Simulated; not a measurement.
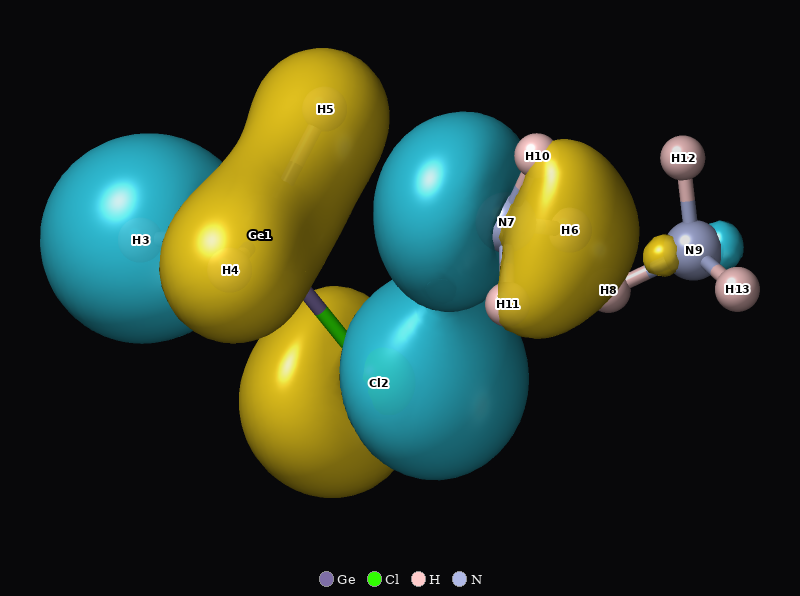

Figure. ClGeH3···NH3···NH3. The HOMO−1 at ±0.08 Å⁻³ᐟ² (yellow and cyan are the two phases), seen from one side.

The calculation used UHF/def2-SVP.

```xyz
13

Ge   -0.7562   -0.0280   -2.1999
Cl    1.3192   -0.5908   -1.6811
H    -0.6770    0.2574   -3.7025
H    -1.6656   -1.2176   -1.9486
H    -1.1114    1.2443   -1.4483
H    -0.1423   -0.1979    1.2222
N    -0.9956   -0.6639    0.9403
H     1.8091    0.5395    0.6465
N     1.8627    0.9321    1.5763
H    -1.7071   -0.4257    1.6106
H    -0.8271   -1.6536    1.0279
H     1.1265    1.6027    1.6999
H     1.7650    0.2014    2.2567
```

### Describe this orbital and give its energy.

By Hirshfeld shares it lies mainly on Cl2 (about 35 %), N7 (about 25 %), Ge1 (about 15 %) and H3 (about 15 %). Its energy is −11.62 eV.

Cost: the run behind this (13 atoms in its input) took 48 s on 4 threads of Arm Neoverse N1, with a peak memory of 0.43 GiB. The host was shared, so the time is rough. The program was a development build.
